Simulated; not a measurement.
# ScCuSO (built on the sites of a database entry of ScCuS2): phonon inputs changed

Aim: a phonon run on ScCuSO (built on the sites of a database entry of ScCuS2) at the usual settings, then tests of other inputs against it.

Main program and level: unnamed code; DFT LDA, scalar-relativistic, plane waves, norm-conserving pseudopotentials.

The structure was built from a prototype and need not be the compound's stable phase.

### 1. Set-up

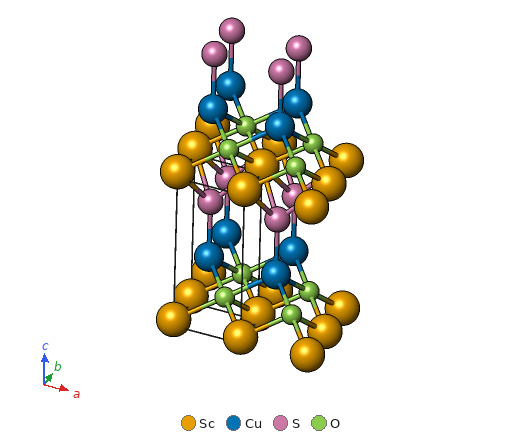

The cell as given, slightly off an axis (scandium orange, copper blue, sulfur pink, oxygen green). 2×2×2 cells are drawn. Bonds to atoms that aren't drawn are left out. Some periodic images of atoms are drawn too.

Coordinates:

```cif
data_structure
_symmetry_space_group_name_H-M 'P 1'
_symmetry_Int_Tables_number 1
_cell_length_a 3.3270
_cell_length_b 3.3270
_cell_length_c 5.7316
_cell_angle_alpha 90.000
_cell_angle_beta 90.000
_cell_angle_gamma 120.000
_cell_volume 54.94
loop_
_atom_site_label
_atom_site_type_symbol
_atom_site_fract_x
_atom_site_fract_y
_atom_site_fract_z
_atom_site_occupancy
Sc1 Sc 0.00000 0.00000 0.04361 1
Cu2 Cu 0.33333 0.66667 0.40274 1
S3 S 0.33333 0.66667 0.77472 1
O4 O 0.66667 0.33333 0.22173 1
```

### 2. Zone-centre response

The cell comes from relaxations at this level that are not shown. The zone centre is the only wavevector solved here; it holds the modes that light can see, as far as symmetry allows. The response to a homogeneous field gives the Born charges and the dielectric tensor.

input.yaml

```yaml
crystal:
  lattice:
    - [3.3269663896, -2.639e-06, 0.0]
    - [-1.6634809093, 2.8812387304, 0.0]
    - [0.0, 0.0, 5.7315639064]
  atoms:
    - { symbol: Sc, position: [0.0, 0.0, 0.043609255] }
    - { symbol: Cu, position: [0.3333333333, 0.6666666667, 0.4027407295] }
    - { symbol: S, position: [0.3333333333, 0.6666666667, 0.774721594] }
    - { symbol: O, position: [0.6666666667, 0.3333333333, 0.2217284215] }
kpoints:
  mp_grid: { grid: [15, 15, 8] }
hamiltonian:
  xc: lda
  pseudopotentials: { kind: nc }
scf:
  occupations: { method: fixed }
output:
  eigenvalues: true
phonons:
  method: dfpt
  dielectric: true
  rigid_motions: translations
```

Launch:

```bash
dft run input.yaml --threads 4 --pin off --max-ram 14336MiB --backend cpu --events-out ev --progress --plain --runs-dir out
```

The log of the run:

```text
Engine: dft, x86_64-unknown-linux-gnu
Pseudopotentials: kind: nc
Pseudopotential: Sc, nc, valence charge 11, recommended cutoff 1061.244064 eV (normal), Sc.nc.paw (PseudoDojo's, or run here from an input of PseudoDojo's: the run reads no file of this project's for it)
Pseudopotential: Cu, nc, valence charge 19, recommended cutoff 1251.723767 eV (normal), Cu.nc.paw (PseudoDojo's, or run here from an input of PseudoDojo's: the run reads no file of this project's for it)
Pseudopotential: S, nc, valence charge 6, recommended cutoff 734.707429 eV (normal), S.nc.paw (PseudoDojo's, or run here from an input of PseudoDojo's: the run reads no file of this project's for it)
Pseudopotential: O, nc, valence charge 6, recommended cutoff 1142.878222 eV (normal), O.nc.paw (PseudoDojo's, or run here from an input of PseudoDojo's: the run reads no file of this project's for it)
Functional definition: SPW92
  exchange = slater_x
  correlation = pw_c
Crystal: 4 atoms, lattice volume = 54.942 Å³
Basis set: ecut = 1251.723767 eV, 5529 PW (Γ), exchange–correlation on 80×80×144 points (8 copies of the dense FFT grid, shifted against one another)
Bands: 26, of which v1, the nominal top of the filled ones, is band 21 counted from 1 (20 counted from 0)
Symmetry: 6 space group operations
k-points: 488 of 1800 (irreducible under 2 space group operations, time reversal used)
Non-local potential: Sc, projectors of the file, l = 0: 2, l = 1: 2, l = 2: 2
Non-local potential: Cu, projectors of the file, l = 0: 2, l = 1: 2, l = 2: 2
Non-local potential: S, projectors of the file, l = 0: 2, l = 1: 2, l = 2: 2
Non-local potential: O, projectors of the file, l = 0: 2, l = 1: 2, l = 2: 1
Initial density: superposition of atomic densities (chi_scale 0.1, normalization cell, long waves kept (reshape's long-wave potential 0.03 eV rms))
Initial wavefunctions: pseudopotential atomic-orbital guess
Functional: x = slater, c = lda
SCF iter   1: F=—  HF=-7228.037815 eV  |F-HF|=—  |Δ(HF+E_count)|=         —  Δρ=1.21e-1  dr2=1.53e1  ethr=3.10e-3  ⟨swp⟩=4.8  Hψ=48357  notcnv=0  defer=1170
preconditioner: auto → Resta (q_TF=auto, 2.609 Å⁻¹)  ε∞=14.5  [insulator: Δε(μ)=0.334 eV  Ē_g=6.962 eV  n_scr=22 (ndim 8)  ℏωp=25.5 eV  f_vac=0.000  ε∞_Penn≈14.5]
SCF iter   2: F=—  HF=-7226.614708 eV  |F-HF|=—  |Δ(HF+E_count)|=    1.42e0  Δρ=7.82e-2  dr2=2.32e0  ethr=3.10e-3  ⟨swp⟩=3.0  Hψ=29727  notcnv=0  defer=1189
SCF iter   3: F=—  HF=-7226.104982 eV  |F-HF|=—  |Δ(HF+E_count)|=   5.10e-1  Δρ=2.00e-2  dr2=5.41e-1  ethr=3.10e-3  ⟨swp⟩=2.4  Hψ=23876  notcnv=0  defer=1427
SCF iter   4: F=—  HF=-7225.982149 eV  |F-HF|=—  |Δ(HF+E_count)|=   1.23e-1  Δρ=1.15e-2  dr2=1.69e-1  ethr=1.29e-3  ⟨swp⟩=2.0  Hψ=18484  notcnv=0  defer=1442
SCF iter   5: F=—  HF=-7225.946634 eV  |F-HF|=—  |Δ(HF+E_count)|=   3.55e-2  Δρ=6.65e-3  dr2=4.07e-2  ethr=4.03e-4  ⟨swp⟩=2.4  Hψ=19601  notcnv=0  defer=1459
SCF iter   6: F=—  HF=-7225.938643 eV  |F-HF|=—  |Δ(HF+E_count)|=   7.99e-3  Δρ=1.99e-3  dr2=3.59e-3  ethr=9.70e-5  ⟨swp⟩=2.1  Hψ=16359  notcnv=0  defer=1460
SCF iter   7: F=—  HF=-7225.938043 eV  |F-HF|=—  |Δ(HF+E_count)|=   6.00e-4  Δρ=1.14e-3  dr2=8.27e-4  ethr=8.55e-6  ⟨swp⟩=2.9  Hψ=20208  notcnv=0  defer=1459
SCF iter   8: F=—  HF=-7225.937904 eV  |F-HF|=—  |Δ(HF+E_count)|=   1.38e-4  Δρ=2.42e-4  dr2=5.36e-5  ethr=1.97e-6  ⟨swp⟩=2.4  Hψ=18059  notcnv=0  defer=1458
SCF iter   9: F=—  HF=-7225.937901 eV  |F-HF|=—  |Δ(HF+E_count)|=   3.30e-6  Δρ=4.90e-5  dr2=1.40e-6  ethr=1.28e-7  ⟨swp⟩=2.2  Hψ=17812  notcnv=0  defer=526
SCF iter  10: F=—  HF=-7225.938083 eV  |F-HF|=—  |Δ(HF+E_count)|=   1.81e-4  Δρ=9.54e-6  dr2=3.66e-8  ethr=3.33e-9  ⟨swp⟩=2.5  Hψ=21114  notcnv=0  defer=488
SCF iter  11: F=—  HF=-7225.938083 eV  |F-HF|=—  |Δ(HF+E_count)|=   2.06e-9  Δρ=3.18e-6  dr2=5.11e-9  ethr=8.70e-11  ⟨swp⟩=2.5  Hψ=20256  notcnv=0  defer=488
SCF iter  12: F=—  HF=-7225.938083 eV  |F-HF|=—  |Δ(HF+E_count)|=  3.04e-10  Δρ=1.07e-6  dr2=6.41e-10  ethr=1.22e-11  ⟨swp⟩=2.0  Hψ=19952  notcnv=0  defer=488
SCF iter  13: F=-7225.938083 eV  HF=-7225.938083 eV  |F-HF|=1.18e-11  |Δ(HF+E_count)|=  5.64e-11  Δρ=2.02e-7  dr2=2.44e-11  ethr=1.00e-12  ⟨swp⟩=15.6  Hψ=89188  notcnv=0
SCF 1 converged in 13 iterations: F = -7225.938083 eV  dr2 = 2.44e-11
NSCF: frozen V_eff on 12 k-points
DFPT response loops at Γ: preconditioner auto → Resta (q_TF=auto, 2.609 Å⁻¹)  ε∞=15.1 (no band partly filled); β = 1.00, the filter's whole step (`scf.mixing.beta` (0.50) is not read by the response loops at its default; to damp them type it under 1.00, their step now; it binds the ground state too); Broyden in place of MSR1
── the response to a field inside a basis, on 26×26×10 k-points: an SCF that follows is theirs, and a resumed run solves both again ──
Bands: 22, of which v1, the nominal top of the filled ones, is band 21 counted from 1 (20 counted from 0)
k-points: 1755 of 6760 (irreducible under 2 space group operations, time reversal used)
Initial density: handed on by an earlier stage of this run
Initial wavefunctions: pseudopotential atomic-orbital guess (no wavefunctions were taken with the density)
Eigensolver: Dense (1755 Hₖ)
SCF iter   1: F=—  HF=-7225.920829 eV  |F-HF|=—  |Δ(HF+E_count)|=         —  Δρ=1.75e-4  dr2=2.03e-6  ethr=1.00e-1
preconditioner: auto → Resta (q_TF=auto, 2.609 Å⁻¹)  ε∞=7.6  [insulator: Δε(μ)=0.342 eV  Ē_g=10.994 eV  n_scr=22 (ndim 8)  ℏωp=28.3 eV  f_vac=0.005  ε∞_Penn≈7.6]
SCF iter   2: F=—  HF=-7225.920830 eV  |F-HF|=—  |Δ(HF+E_count)|=   1.06e-6  Δρ=9.16e-5  dr2=6.52e-7  ethr=4.82e-9
SCF iter   3: F=—  HF=-7225.920831 eV  |F-HF|=—  |Δ(HF+E_count)|=   4.63e-7  Δρ=1.96e-5  dr2=1.39e-7  ethr=1.55e-9
SCF iter   4: F=-7225.920831 eV  HF=-7225.920831 eV  |F-HF|=1.49e-9  |Δ(HF+E_count)|=   2.50e-8  Δρ=5.45e-6  dr2=7.14e-9  ethr=3.30e-10
SCF 1 converged in 4 iterations: F = -7225.920831 eV  dr2 = 7.14e-9
DFPT response loops at Γ: preconditioner auto → Resta (q_TF=auto, 2.609 Å⁻¹)  ε∞=13.2 (no band partly filled); β = 1.00, the filter's whole step (`scf.mixing.beta` (0.50) is not read by the response loops at its default; to damp them type it under 1.00, their step now; it binds the ground state too); Broyden in place of MSR1
WARN: field response: inside a basis, on 26×26×10 points, no mesh in reach settles it: take ε∞, Z* and everything formed from them with what they may err, as stated (eps_inf_uncertainty, zstar_uncertainty_e), and compare with field_mesh: kpoints on a denser kpoints.mp_grid
WARN: field response: ε∞ stands inside a basis, on 26×26×10 points; the force constants stand on the 15×15×8 k-mesh, whose period is 13.50 times the interband length at k = (0.0000, 0.0000, 0.0000), direct gap 0.262 eV, under 14: take them and everything formed from them as unconverged, and compare with a denser kpoints.mp_grid
SCF converged after 13 iterations
Free energy (F): -7225.938083 eV
Harris-Foulkes:  -7225.938083 eV  (|F-HF|=1.18e-11)
Internal energy: -7225.938083 eV  (E = F + TS)
E sigma→0 (E₀):  -7225.938083 eV
Fermi energy:    11.125550 eV
--- Per-component energies (eV) ---
  E_band       = -568.940780
  E_kinetic    = 3265.082627
  E_local      = -7255.460346  (includes V_loc(G=0)·N_el)
  E_nonlocal   = -888.145711
  E_hartree    = 2699.331956
  E_xc         = -1047.269111
  E_vxc        = -1089.081507  (∫ρ·V_xc dr)
  E_ewald      = -3999.477497
  E_smearing   = -0.000000  (= −TS)
  E_closure    = 0.000000  (closes the sum)
  Σ components = -7225.938083   (vs F -7225.938083, Δ=0.00e0)
--- Band table (eV; the first three rows and the last of 488) ---
  k-point 0: bands = [... 17 lower, 9.2871, 9.7406, 11.1256, 11.1256, 11.3875, 13.3276, 13.3276, 13.4652, ... 1 higher]
  k-point 1: bands = [... 17 lower, 9.3188, 9.6100, 11.0706, 11.0706, 11.6797, 13.3172, 13.3172, 13.4835, ... 1 higher]
  k-point 2: bands = [... 17 lower, 9.4064, 9.4154, 10.9289, 10.9289, 12.2682, 13.2961, 13.2961, 13.5659, ... 1 higher]
  k-point 487: bands = [... 17 lower, 9.1991, 9.3679, 9.6606, 10.0103, 12.9420, 13.6004, 14.4567, 14.8282, ... 1 higher]
--- Phonons (Γ-DFPT): 8 representative perturbations + reference, on 488 of 1800 k-points (Σ response iterations 32) ---
  k mesh reduced under 2 symmetry operations, with k and −k counted as one. Each operation leaves every solved perturbation unchanged. A smaller set is not considered because the run solves the response to a homogeneous field
  ASR residual: 3.378e-4 → 0.000e0 eV/Å²; symmetrization residual: 2.830e-4 eV/Å²
  ASR residual per site (eV/Å²): 6.97e-5 3.38e-4 7.72e-5 9.55e-5
  Γ frequencies (cm⁻¹): -102.00 -102.00 0.00 0.00 0.00 240.59 240.59 241.21 274.03 274.03 387.51 473.53
  ε∞ (high-frequency dielectric tensor):
       10.311850    -0.000000    -0.000000
       -0.000000    10.311850     0.000000
       -0.000000     0.000000    10.087409
  softest optical mode at Γ: -102.00 cm⁻¹; the repairs (sum rule, projections) moved no ω² at Γ by more than (7.70 cm⁻¹)²
  Born effective charges Z* (e; rows j = field, columns β = displacement):
    site 0:
         4.33121   -0.00000    0.00000
        -0.00000    4.33121   -0.00000
         0.00000   -0.00000    3.04524
    site 1:
         1.11338   -0.00000    0.00000
        -0.00000    1.11338   -0.00000
         0.00000   -0.00000    0.32218
    site 2:
        -2.14081    0.00000   -0.00000
         0.00000   -2.14081    0.00000
        -0.00000   -0.00000   -1.13201
    site 3:
        -3.30378    0.00000   -0.00000
         0.00000   -3.30378    0.00000
        -0.00000    0.00000   -2.23541
  Z* charge neutrality: 1.925e-3 e pre-enforcement
  solved inside a basis spanned on kpoints, on 26×26×10 k-points, which do not settle them: ε∞ is read to err by 1.9e-1, Z* by 8.7e-2 e (field_mesh: kpoints solves on kpoints); Z* is corrected for what the basis lacks
  optical modes at Γ without the LO–TO term, one row a degenerate level:
      ω (cm⁻¹)  modes    IR ((D/Å)²/amu)
       -102.00      2             5.3576
        240.59      2             1.4605
        241.21      1             0.3924
        274.03      2            51.4112
        387.51      1            10.6686
        473.53      1             1.8637
  optical modes at Γ + LO–TO along q̂ = [1.0000, 0.0000, 0.0000]:
      ω (cm⁻¹)  modes    IR ((D/Å)²/amu)
       -102.00      1             2.6788
        -76.80      1             0.5187
        240.59      1             0.7302
        241.21      1             0.3924
        241.45      1             0.0163
        274.03      1            25.7056
        387.51      1            10.6686
        424.00      1            28.5796
        473.53      1             1.8637
  optical modes at Γ + LO–TO along q̂ = [0.0000, 1.0000, 0.0000]:
      ω (cm⁻¹)  modes    IR ((D/Å)²/amu)
       -102.00      1             2.6788
        -76.80      1             0.5187
        240.59      1             0.7302
        241.21      1             0.3924
        241.45      1             0.0163
        274.03      1            25.7056
        387.51      1            10.6686
        424.00      1            28.5796
        473.53      1             1.8637
  optical modes at Γ + LO–TO along q̂ = [0.0000, 0.0000, 1.0000]:
      ω (cm⁻¹)  modes    IR ((D/Å)²/amu)
       -102.00      2             5.3576
        240.59      2             1.4605
        243.30      1             0.1750
        274.03      2            51.4112
        430.34      1             6.7936
        487.77      1             5.9561
```

The job ended after 12 min (4 threads of Intel Xeon 6975P-C (Granite Rapids), shared host; peak memory 13 GiB; 47 min of CPU time).

In the SCF lines HF is the Harris–Foulkes energy and dr2 the Hartree energy of the density residual, in eV; the loop may stop once dr2 is under the threshold and the program's other checks hold. Hψ counts applications of the Hamiltonian.

Numbers from this step:

| Property | Result |
| --- | --- |
| gap on the k-mesh | 0.2620 eV |
| volume per atom | 13.74 Å³ |
| sum-rule residual before enforcement | 3.38e-4 eV/Å² |
| miss of the charge sum rule | 0.001925 e |
| estimated error of the dielectric tensor | 0.1867 |
| estimated error of the Born charges | 0.08726 e |
| point group | 3m |
| highest optical mode at the zone centre (no LO-TO term) | 473.5 cm⁻¹ |
| lowest optical zone-centre mode | -102 cm⁻¹ |
| mean high-frequency dielectric constant | 10.24 |
| largest Born charge (third of the trace) | 3.903 e |
| top of the zone-centre spectrum with the field | 487.8 cm⁻¹ |

Without the LO-TO term. Patterns of degenerate modes are one choice out of their space. Modes at Γ, with each element's share of the kinetic energy (negative means imaginary):

| mode | frequency (cm⁻¹) | symmetry | Sc % | Cu % | S % | O % |
| --- | --- | --- | --- | --- | --- | --- |
| 1 | -102.0 | E | 13 | 58 | 13 | 16 |
| 2 | -102.0 | E | 13 | 58 | 13 | 16 |
| 3 | 0.0 | acoustic | 29 | 41 | 20 | 10 |
| 4 | 0.0 | acoustic | 29 | 41 | 20 | 10 |
| 5 | 0.0 | acoustic | 29 | 41 | 20 | 10 |
| 6 | 240.6 | E | 14 | 0 | 65 | 21 |
| 7 | 240.6 | E | 14 | 0 | 65 | 21 |
| 8 | 241.2 | A1 | 20 | 53 | 2 | 25 |
| 9 | 274.0 | E | 44 | 1 | 1 | 53 |
| 10 | 274.0 | E | 44 | 1 | 1 | 53 |
| 11 | 387.5 | A1 | 34 | 3 | 1 | 63 |
| 12 | 473.5 | A1 | 17 | 4 | 76 | 2 |

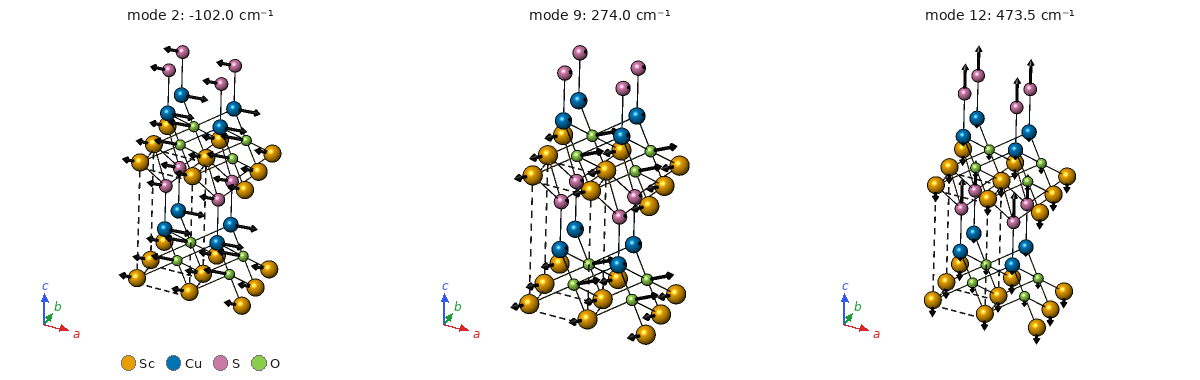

Displacement patterns of modes 2, 9 and 12 at Γ; arrows are exaggerated. Bonds to atoms that aren't drawn are left out. 2×2×2 cells are drawn. Some periodic images of atoms are drawn too.

Before it was imposed, the acoustic sum rule was missed by 3.4e-4 eV/Å² and the charge sum rule by 0.0019 e. Small misses are needed for a sound result but don't prove that mesh and cutoff are converged. The lowest optical mode is imaginary, 102.0i cm⁻¹, so the energy falls along it.

The log warns of the k mesh: “the force constants stand on the 15×15×8 k-mesh, whose period is 13.50 times the interband length at k = (0.0000, 0.0000, 0.0000), direct gap 0.262 eV, under 14: take them and everything formed from them as unconverged”.

[end of part 1 of 2]

[Logs are printed without paths, hosts, clocks, repeated set-up lines and the standing remarks that a program may print on its own settings, such as how far it seeks lower states.]

[Hosts, paths, dates, database ids (printed as entryN), source tags and the programs' standing remarks are cut or masked in the printed files.]
